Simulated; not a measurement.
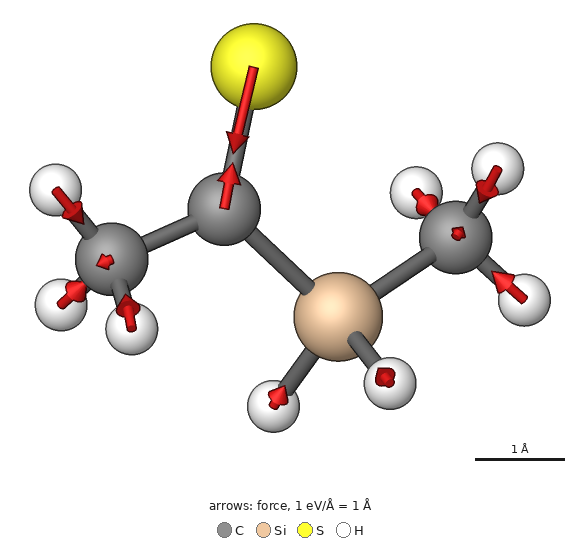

Starting geometry of C3H8SSi with the computed forces as red arrows. A ball-and-stick model, seen at a tilt.

The start comes from PBE-D4/def2-SVP.

All numbers below come from RKS PBE0-D4/def2-TZVP.

The input:
```yaml
crystal:
  periodic: [false, false, false]
  atoms:
    - {symbol: C, position_ang: [-0.971457, 1.378444, 1.507523]}
    - {symbol: Si, position_ang: [-0.585704, 0.654283, -0.182323]}
    - {symbol: C, position_ang: [0.784048, -0.683912, -0.086108]}
    - {symbol: C, position_ang: [1.009479, -1.555470, -1.288702]}
    - {symbol: S, position_ang: [1.681452, -0.814574, 1.287632]}
    - {symbol: H, position_ang: [-1.380370, 0.595593, 2.177675]}
    - {symbol: H, position_ang: [-0.044237, 1.768296, 1.972530]}
    - {symbol: H, position_ang: [-1.712208, 2.199547, 1.426065]}
    - {symbol: H, position_ang: [-1.808663, 0.034025, -0.816500]}
    - {symbol: H, position_ang: [-0.086316, 1.711360, -1.138844]}
    - {symbol: H, position_ang: [0.093395, -2.152627, -1.499257]}
    - {symbol: H, position_ang: [1.869712, -2.238947, -1.148553]}
    - {symbol: H, position_ang: [1.171468, -0.930720, -2.196237]}
basis:
  gaussian: {orbitals: def2-TZVP}
hamiltonian: {xc: pbe0, dispersion: d4}
relax: {f_tol: 0.005, max_steps: 150}
```

Run as
```bash
dft run in.yaml --threads 4 --pin off --events-out ev --progress --plain --max-ram 10444MiB
```

Is this structure relaxed? If not, where do the atoms go?

Answer. It isn't relaxed: the largest force vector, on S5, is 1.03 eV/Å. The final displacements have little in common with the starting forces (cosine between the two patterns 0.15). Over 14 accepted moves (15 points after the start) the energy falls by 1.43 kcal/mol. The largest force component goes from 0.87 to 0.0026 eV/Å. The line search rejected the trial step at point 13 of the run, counted from 0. The largest move after the best rigid fit is that of S5, 0.30 Å. By element the largest moves are S 0.30 Å, H 0.25 Å, C 0.09 Å, Si 0.09 Å. Some distances before and after: C3–S5 1.646 → 1.620 Å, C1–Si2 1.879 → 1.857 Å, Si2–C3 1.917 → 1.897 Å, Si2–H10 1.511 → 1.492 Å.

A run of the PBE0-D4/def2-TZVP relaxation behind this (13 atoms in its input) took 52 s of wall time on 4 threads of Arm Neoverse V2. The host was shared with other jobs. The program was a development build.
